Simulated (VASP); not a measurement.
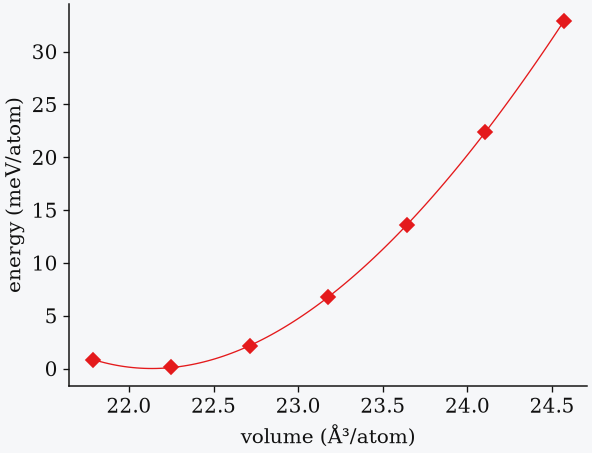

The figure shows the energy against volume for MgSe, space group Pmmm (No. 47) (cell built by us, not taken from a database).

Starting cell:
```
CELL_PARAMETERS angstrom
3.05410 0.00000 0.00000
0.00000 3.11211 0.00000
0.00000 0.00000 4.87711
ATOMIC_POSITIONS crystal
Mg 0.00000 0.00000 0.00000
Se 0.00000 0.50000 0.50000
```

How it was computed, with VASP 6.6.1: plane-wave DFT, no spin polarisation; energies at scaled volumes of the given cell, shape and fractions fixed, counted from the fit's minimum, third-order Birch-Murnaghan fit. Level: AM05.

- k mesh: 9×9×6
- occupations: Gaussian
- smearing width: 0.05 eV
- potentials: VASP PAW PBE potentials, recommended
- wave cutoff: 520 eV

> What equilibrium volume and bulk modulus follow from the curve?

A third-order Birch–Murnaghan fit gives V0 = 22.14 Å³/atom, B0 = 48.5 GPa and B′ = 5.0.

Note: shape and atomic fractions are frozen while scaling, which makes layered, chain and framework solids too stiff.

The computed values:

```csv
volume (Å³/atom),energy (meV/atom)
21.79,0.85
22.25,0.11
22.71,2.17
23.18,6.76
23.64,13.60
24.10,22.39
24.57,32.86
```

Run time: the AM05 equation of state behind this (2 atoms in its input) needed 4.4 min of wall time on one MPI rank of Intel Xeon Platinum 8375C (Ice Lake). The host was shared, so the time is rough.
